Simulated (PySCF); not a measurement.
## NMR shielding calculation of CH11AsSi3

The run: NMR shielding calculation of CH11AsSi3. Method and program: GIAO PBE0/pcSseg-1 NMR shielding, non-relativistic, gas phase (PySCF 2.14.0).

The geometry comes from this level: GFN2-xTB. Figures and captions count atoms from 1; the log counts them from 0 in places.

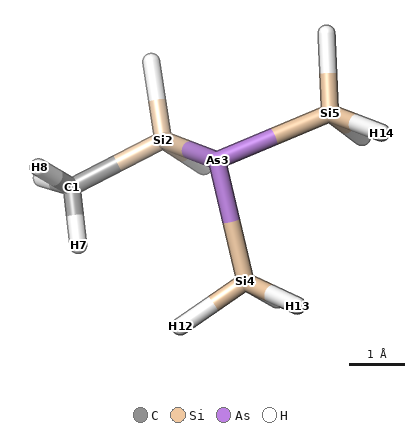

Figure 1. The structure (stick view, seen at a tilt; atoms are numbered from 1 in the order of the input). Bond lengths as drawn: As–Si 2.32 to 2.33 Å, C–H 1.09 Å, C–Si 1.90 Å and H–Si 1.47 to 1.48 Å.

### Summary

- outcome: converged
- total energy: −3148.137293 hartree
- HOMO: −7.28 eV
- LUMO: −0.18 eV
- dipole moment: 0.75 D
- isotropic shielding, C: 191.0 ppm
- isotropic shielding, Si: 388.5 to 430.7 ppm
- isotropic shielding, As: 2169.8 ppm
- isotropic shielding, H: 27.1 to 31.4 ppm
- hardware: 1 CPU thread, shared host
- wall time: 38 s
- peak memory: 0.89 GiB

Settings chosen away from the usual ones: PBE0/pcSseg-1. Spin–orbit coupling is left out, which matters for the heavy atoms.

### The input
```
{"job": {"kind": "nmr", "xc": "PBE0", "basis": "pcSseg-1", "pop": true}, "charge": 0, "multiplicity": 1}
C     -2.594039    -0.722599     0.435976
Si    -1.317932     0.604905    -0.042293
As     0.542967     0.306372     1.327492
Si     1.361682    -1.629523     0.346212
Si     1.963237     1.808216     0.283369
H     -3.514502    -0.627715    -0.131135
H     -2.196647    -1.719106     0.258754
H     -2.845542    -0.650992     1.491595
H     -1.922737     1.932439     0.175145
H     -1.075942     0.495598    -1.495498
H      1.372132    -1.627570    -1.125949
H      0.560396    -2.790520     0.762555
H      2.741669    -1.885598     0.782461
H      3.337271     1.626127     0.772192
H      2.015940     1.702117    -1.183101
H      1.564450     3.186794     0.598298
```

The first line tells a small driver script what to run in PySCF; the rest is the geometry in Å.

Launched with:
```bash
OMP_NUM_THREADS=1 python <driver script> task.json out
```

### Log
```
coarse grid: 58944 points
cycle   1  E = -3148.0987005100  dE = -8.645e-01  |g| = 7.248e-01  |ddm| = 3.633e+00
cycle   2  E = -3148.0964572854  dE =  2.243e-03  |g| = 5.463e-01  |ddm| = 5.958e-01
cycle   3  E = -3148.1341615265  dE = -3.770e-02  |g| = 1.129e-01  |ddm| = 4.353e-01
cycle   4  E = -3148.1371169778  dE = -2.955e-03  |g| = 2.356e-02  |ddm| = 1.305e-01
cycle   5  E = -3148.1372655991  dE = -1.486e-04  |g| = 3.383e-03  |ddm| = 2.988e-02
cycle   6  E = -3148.1372693866  dE = -3.788e-06  |g| = 1.202e-03  |ddm| = 6.579e-03
final grid: 119152 points
cycle   7  E = -3148.1372923468  dE =  7.234e-08  |g| = 1.326e-03  |ddm| = 3.734e-03
cycle   8  E = -3148.1372921754  dE =  1.714e-07  |g| = 1.506e-03  |ddm| = 3.751e-03
cycle   9  E = -3148.1372929282  dE = -7.527e-07  |g| = 5.612e-05  |ddm| = 2.020e-03
cycle  10  E = -3148.1372929291  dE = -9.481e-10  |g| = 1.402e-05  |ddm| = 9.337e-05
```

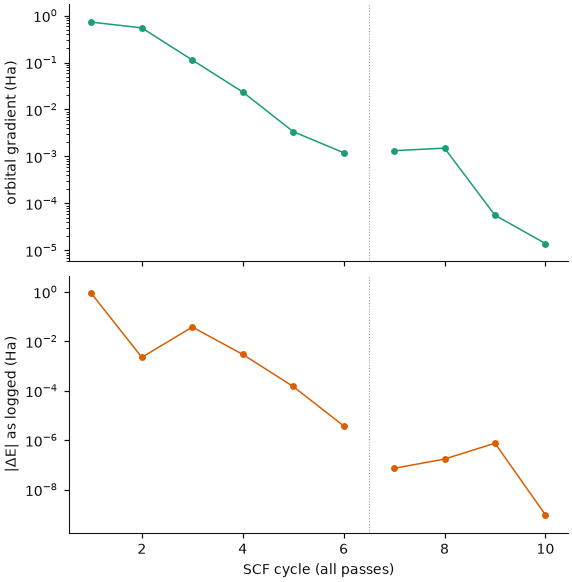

Figure 2. Convergence of the self-consistent field: orbital gradient and size of the energy change against the SCF cycle. The dotted line marks the change from a coarse to the final integration grid. The first 6 cycles use a coarse grid, the final grid takes over at cycle 7, and the field converges after 10 cycles in all.

```
converged SCF energy = -3148.1372929291

GIAO shielding tensors (ppm)
atom      isotropic    diamagn.    paramagn.     s11        s22        s33       span
  0 C      190.971     253.777     -62.806    183.352    190.845    198.715     15.363
  1 Si     388.491     880.968    -492.477    345.934    380.335    439.204     93.271
  2 As    2169.844    2882.766    -712.923   2053.890   2198.754   2256.887    202.997
  3 Si     428.068     880.512    -452.443    384.051    419.650    480.503     96.452
  4 Si     430.715     879.879    -449.165    390.513    420.112    481.519     91.006
  5 H       31.302      28.899       2.402     26.080     27.397     40.428     14.348
  6 H       31.304      32.195      -0.891     25.541     31.265     37.107     11.567
  7 H       31.420      30.358       1.062     26.341     29.698     38.222     11.881
  8 H       27.141      29.991      -2.850     22.684     25.355     33.385     10.701
  9 H       27.191      30.354      -3.164     23.009     25.754     32.810      9.800
 10 H       27.622      29.571      -1.949     23.665     25.205     33.996     10.332
 11 H       27.523      29.625      -2.103     23.121     25.309     34.138     11.017
 12 H       27.542      29.245      -1.702     23.305     24.778     34.543     11.238
 13 H       27.585      28.762      -1.178     23.287     24.840     34.628     11.341
 14 H       27.651      28.892      -1.241     23.354     25.507     34.091     10.737
 15 H       27.566      28.817      -1.251     23.308     24.809     34.580     11.272
```

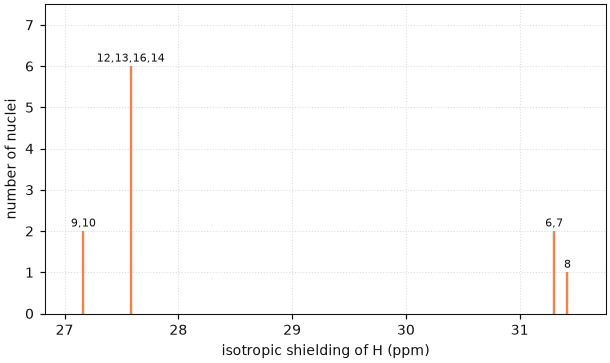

Figure 3. Isotropic shieldings of the hydrogen nuclei in this fixed geometry, labelled by atom number; shielding grows to the right, so chemical shift grows to the left. The least shielded is H9 (27.1 ppm), the most shielded H8 (31.4 ppm).

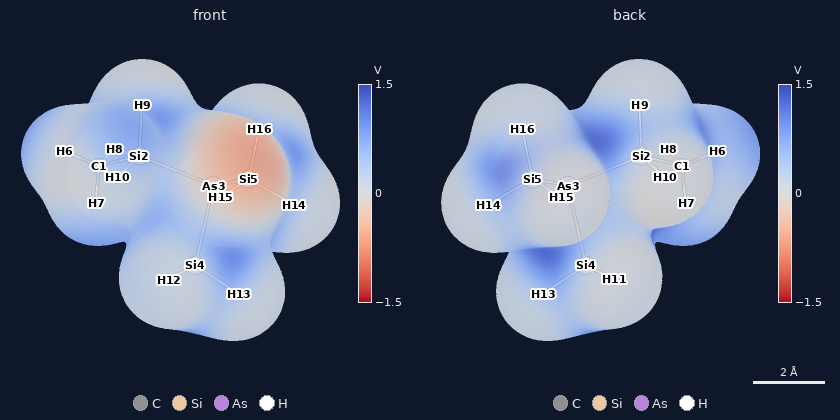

Figure 4. The electrostatic potential painted on the density surface at 0.002 e/bohr³, seen at a tilt and from behind; red is negative and blue positive. A positive charge is drawn to the negative regions and a negative charge to the positive ones. Its dipole moment is 0.75 D.

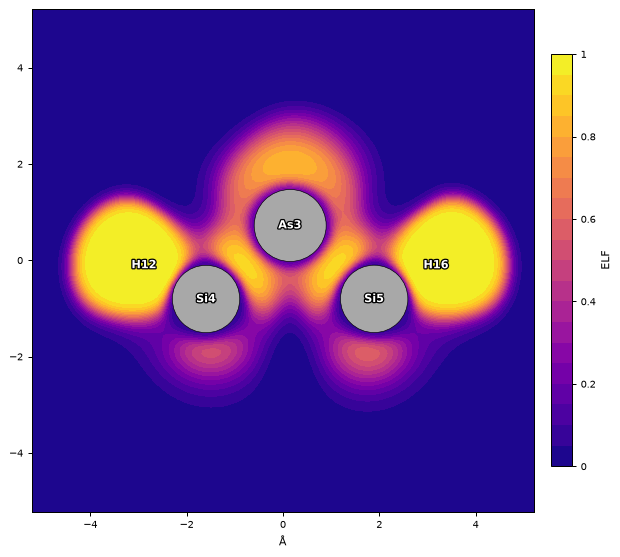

Figure 5. ELF on the plane of atoms Si4, As3 and Si5. Grey discs, where drawn, cover atomic cores. Si–As (2.32 Å): the ELF peaks at about 0.90 between the atoms, which marks a covalent bond. Si–H (1.47 Å): the ELF climbs to about 1 towards the hydrogen, as it does in any bond to H.

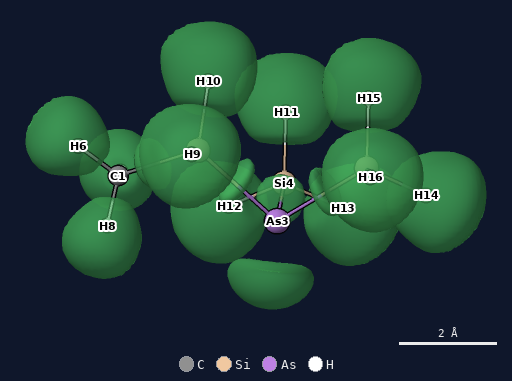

Figure 6. Isosurface of the electron localisation function at 0.85 (green), seen from the side. Only the valence region is drawn (cores and ρ < 0.01 e/Å³ removed). Values along the shortest contacts: C–Si (1.90 Å): the ELF peaks at about 0.95 between the atoms, which marks localised, shared-pair bonding. Si–As (2.32 Å): the ELF peaks at about 0.90 between the atoms, as expected for localised, shared-pair bonding.

Hardware: one thread of Arm Neoverse V1. The machine was shared with other jobs.
